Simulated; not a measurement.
Run report: ScPt3, single-point calculation

System: ScPt3 (Pm-3m, 4 atoms in the cell).
Method: DFT PBEsol, scalar-relativistic, plane waves, PAW, no spin polarisation.

Figures and captions count atoms from 1; the log counts them from 0 in places.

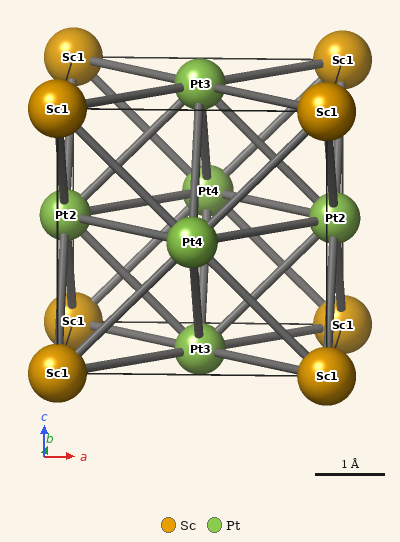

Figure 1. The input geometry (ball-and-stick view of the cell of the calculation, seen at an oblique angle; atoms are numbered from 1 in the order of the input). An atom can appear more than once, as a periodic image. Near neighbours in the periodic cell (some may lie outside the picture): Sc has 12 Pt at 2.80 Å; Pt has 8 Pt at 2.80 Å and 4 Sc at 2.80 Å.

### Input file
```yaml
crystal:
  lattice:
    - [3.9539979817, 0.0, 0.0]
    - [0.0, 3.9539979817, 0.0]
    - [0.0, 0.0, 3.9539979817]
  atoms:
    - { symbol: Sc, position: [0.0, 0.0, 0.0] }
    - { symbol: Pt, position: [0.0, 0.5, 0.5] }
    - { symbol: Pt, position: [0.5, 0.5, 0.0] }
    - { symbol: Pt, position: [0.5, 0.0, 0.5] }
basis:
  ecutwfc: 420
  ecutrho_ratio: 4
kpoints:
  mp_grid: { grid: [8, 8, 8] }
hamiltonian:
  xc: pbesol
scf:
  occupations: { method: gaussian, width: 0.05 }
output:
  forces: true
  stress: true
  eigenvalues: true
```

Run as:
```bash
dft run input.yaml --threads 4 --pin off --max-ram 9216MiB --backend cpu --events-out ev --progress --plain --runs-dir out
```

### The program's output
```
Engine: dft, aarch64-unknown-linux-gnu
Pseudopotentials: kind: paw
Pseudopotential: Sc, paw, valence charge 11, recommended cutoff 420 eV (normal), Sc.paw
Pseudopotential: Pt, paw, valence charge 18, recommended cutoff 420 eV (normal), Pt.paw
Functional definition: PBEsol
  exchange = pbesol_x
  correlation = pbesol_c
Crystal: 4 atoms, lattice volume = 61.817 Å³
Basis set: ecut = 420 eV, 1213 PW (Γ), exchange–correlation on 54×54×54 points (8 copies of the dense FFT grid, shifted against one another)
Bands: 39, of which v1, the nominal top of the filled ones, is band 33 counted from 1 (32 counted from 0)
Symmetry: 48 space group operations
Space group: Pm-3m (ITA 221), of the structure as read, at distance tolerance 4.0e-5 Å
k-points: 35 of 512
Non-local potential: Sc, projectors of the file, l = 0: 3, l = 1: 2, l = 2: 3, l = 3: 1
Non-local potential: Pt, projectors of the file, l = 0: 3, l = 1: 2, l = 2: 2, l = 3: 1
PAW form: soft (Blöchl's): semilocal exchange-correlation on the pseudo side does not see the compensation charge
PAW frozen core: Sc, regenerated for the run's functional, and the local potential with it (the file was generated under x = pbe(κ = 0.804, μ = 0.2195149727645171), c = pbe(β = 0.06672455060314922))
PAW frozen core: Pt, regenerated for the run's functional, and the local potential with it (the file was generated under x = pbe(κ = 0.804, μ = 0.2195149727645171), c = pbe(β = 0.06672455060314922))
PAW one-centre angular grid: Sc, 590 points (default); XC on 64 Gauss nodes
PAW one-centre angular grid: Pt, 590 points (default); XC on 64 Gauss nodes
Initial density: superposition of atomic densities (neutral atoms: chi_scale 0, normalization atom), corrected by the library's trained network
Initial wavefunctions: pseudopotential atomic-orbital guess
Functional: x = pbesol(κ = 0.804, μ = 0.12345679012345678), c = pbesol(β = 0.046)
SCF iter   1: F=—  HF=-39267.087204 eV  |F-HF|=—  |Δ(HF+E_count)|=         —  Δρ=1.06e-2  dr2=1.00e-1  ethr=1.77e-3  ⟨swp⟩=5.3  Hψ=4292  notcnv=0
preconditioner: auto → Resta (q_TF=auto, 2.751 Å⁻¹)  ε∞=9.6  [insulator: Δε(μ)=0.065 eV  Ē_g=10.047 eV  σ=0.050 eV  W_gap=0.57  n_scr=18 (ndim 8)  ℏωp=29.5 eV  f_vac=0.000  D(μ)=4.07/eV (n_scr^D=32)  ε∞_Penn≈9.6]
SCF iter   2: F=—  HF=-39267.074181 eV  |F-HF|=—  |Δ(HF+E_count)|=   1.30e-2  Δρ=4.59e-3  dr2=2.12e-2  ethr=1.54e-4  ⟨swp⟩=2.0  Hψ=1824  notcnv=0  defer=44
preconditioner: auto → Kerker (q_TF=auto, 2.751 Å⁻¹)  [metal: Δε(μ)=0.060 eV  Ē_g=10.057 eV  σ=0.050 eV  W_gap=0.47  n_scr=18 (ndim 8)  ℏωp=29.5 eV  f_vac=0.000  D(μ)=4.21/eV (n_scr^D=32)]
SCF iter   3: F=—  HF=-39267.071175 eV  |F-HF|=—  |Δ(HF+E_count)|=   3.01e-3  Δρ=9.51e-4  dr2=5.56e-4  ethr=3.26e-5  ⟨swp⟩=2.1  Hψ=1678  notcnv=0  defer=44
SCF iter   4: F=—  HF=-39267.071080 eV  |F-HF|=—  |Δ(HF+E_count)|=   9.54e-5  Δρ=3.35e-4  dr2=1.51e-4  ethr=8.56e-7  ⟨swp⟩=2.3  Hψ=2065  notcnv=0  defer=44
SCF iter   5: F=—  HF=-39267.071059 eV  |F-HF|=—  |Δ(HF+E_count)|=   2.10e-5  Δρ=7.15e-5  dr2=1.91e-6  ethr=2.32e-7  ⟨swp⟩=1.8  Hψ=1557  notcnv=0  defer=44
SCF iter   6: F=—  HF=-39267.071016 eV  |F-HF|=—  |Δ(HF+E_count)|=   4.30e-5  Δρ=2.36e-5  dr2=3.92e-7  ethr=2.93e-9  ⟨swp⟩=2.1  Hψ=1807  notcnv=0  defer=44
SCF iter   7: F=-39267.071016 eV  HF=-39267.071016 eV  |F-HF|=9.90e-10  |Δ(HF+E_count)|=   6.65e-8  Δρ=2.07e-6  dr2=2.44e-9  ethr=1.54e-10  ⟨swp⟩=7.2  Hψ=4775  notcnv=0
SCF 1 converged in 7 iterations: F = -39267.071016 eV  dr2 = 2.44e-9
  greatest PAW one-centre occupation: 1.000 electrons in one spin orbital (limit 2), on the Pt atom at site 3 (counted from 0), in its partial waves of l = 0
SCF converged after 7 iterations
Free energy (F): -39267.071016 eV
Harris-Foulkes:  -39267.071016 eV  (|F-HF|=9.90e-10)
Internal energy: -39267.064964 eV  (E = F + TS)
E sigma→0 (E₀):  -39267.067990 eV
Entropy (-TS):   -0.006052 eV (-1.513 meV/atom)
Fermi energy:    20.683106 eV
--- Per-component energies (eV) ---
  E_band       = -567.827735
  E_kinetic    = 2180.469369
  E_local      = -5391.249078  (includes V_loc(G=0)·N_el)
  E_nonlocal   = 688.254818
  E_hartree    = 1992.638474
  E_xc         = -888.751024
  E_vxc        = -1041.594640  (∫ρ·V_xc dr)
  E_paw        = -28880.365278  (= ΣΔE_a)
  E_vpaw       = -988.986040  (= ΣTr[D̂ρ^β])
  E_aug_tail   = 0.000586  (compensation charges beyond the density's cutoff)
  E_ewald      = -8969.052800
  E_core_change = 0.989969  (= ΣΔE_core)
  E_smearing   = -0.006052  (= −TS)
  E_closure    = 0.000000  (closes the sum)
  Σ components = -39267.071016   (vs F -39267.071016, Δ=0.00e0)
--- Forces (eV/Å), atoms counted from 1 ---
  atom   1  Sc    -0.00000000     0.00000000     0.00000000
  atom   2  Pt     0.00000000     0.00000000     0.00000000
  atom   3  Pt    -0.00000000    -0.00000000    -0.00000000
  atom   4  Pt    -0.00000000    -0.00000000     0.00000000
  max |Σ_I F_I| component: 7.51e-29 eV/Å
--- Stress (GPa, compression-positive) ---
       -0.433150      -0.000000       0.000000
       -0.000000      -0.433150       0.000000
        0.000000       0.000000      -0.433150
  P = ⅓ Tr σ = -0.4331 GPa (-4.331 kbar)
--- Band table (eV; the first three rows and the last of 35) ---
  k-point 0: bands = ["-77.7129", "-77.6834", "-77.6834", "-32.0336", "-32.0336", "-32.0336", "-31.8424", "-31.8424", "-31.8424", "-31.7416", "-31.7416", "-31.7416", "-27.9780", "-6.7357", "-6.7357", "-6.7357", "11.5231", "14.3201", "14.6074", "14.6074", "14.8665", "14.8665", "14.8665", "17.9268", "17.9268", "17.9268", "19.6645", "19.6645", "20.7120", "21.1972", "21.1972", "21.1972", "23.1166", "23.1166", "23.1166", "24.1142", "24.1142", "25.2291", "25.2291"]
  k-point 1: bands = ["-77.7119", "-77.6844", "-77.6834", "-32.0274", "-32.0274", "-32.0234", "-31.8441", "-31.8441", "-31.8428", "-31.7537", "-31.7462", "-31.7462", "-27.9765", "-6.7451", "-6.7372", "-6.7372", "11.7263", "14.4453", "14.6849", "14.7751", "14.9353", "14.9911", "14.9911", "17.8143", "17.9775", "17.9775", "19.4972", "19.6802", "20.4908", "20.4908", "20.5353", "21.1977", "21.9935", "23.3518", "23.3518", "24.0252", "24.2752", "25.2127", "25.5553"]
  k-point 2: bands = ["-77.7092", "-77.6872", "-77.6834", "-32.0108", "-32.0108", "-31.9940", "-31.8499", "-31.8499", "-31.8439", "-31.7877", "-31.7574", "-31.7574", "-27.9727", "-6.7678", "-6.7408", "-6.7408", "12.3052", "14.7681", "14.8819", "15.1249", "15.2474", "15.3591", "15.3591", "17.5207", "18.0623", "18.0623", "19.0384", "19.3633", "19.3633", "19.6662", "20.0706", "20.1711", "21.1989", "23.1185", "23.1185", "23.7992", "24.0824", "25.1763", "26.7076"]
  k-point 34: bands = ["-77.6932", "-77.6932", "-77.6932", "-32.1376", "-31.9920", "-31.9920", "-31.9920", "-31.7683", "-31.7683", "-31.7412", "-31.7412", "-31.7412", "-27.9728", "-6.7621", "-6.7621", "-6.7621", "14.1201", "14.1201", "14.1201", "14.8240", "16.9490", "16.9490", "16.9490", "17.8927", "17.8927", "17.8927", "18.5385", "18.5385", "20.3035", "20.7528", "20.7528", "20.7528", "21.0682", "21.0682", "21.0682", "23.3805", "23.3805", "23.3805", "24.7224"]
```

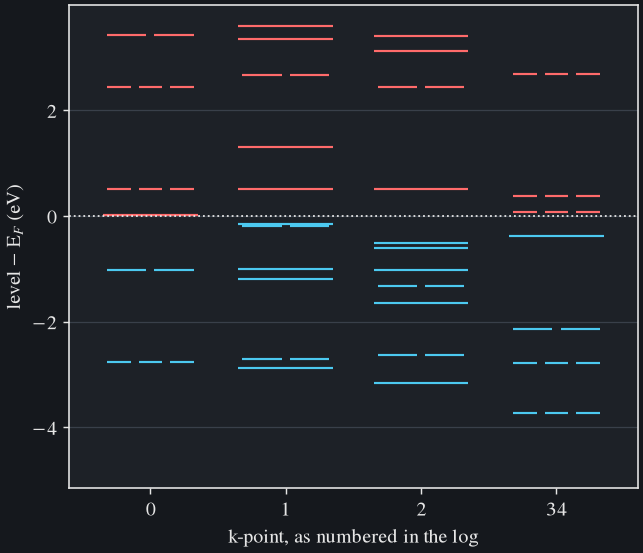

Figure 2. Kohn–Sham levels near the Fermi level (dotted) at the few k-points that the log prints; levels within 0.02 eV of each other stand side by side. The system is metallic on the full mesh.

### Results in brief

| quantity | value |
| --- | --- |
| outcome | converged |
| space group (tolerance 0.01 Å) | Pm-3m (221) |
| electrons treated | 65 |
| free energy | −39267.0710 eV |
| Fermi energy | 20.683 eV |
| gap on the k-point mesh | none (metallic) |
| pressure | −0.43 GPa |
| largest force (length of the vector) | under 0.001 eV/Å |
| hardware | 4 threads of Arm Neoverse V1, 24 GiB of memory available, shared host |
| wall time | 1.8 s (CPU time 4.9 s) |
| peak memory | 0.4 GiB |

### Remarks

Spin–orbit coupling is left out, which matters for Pt.
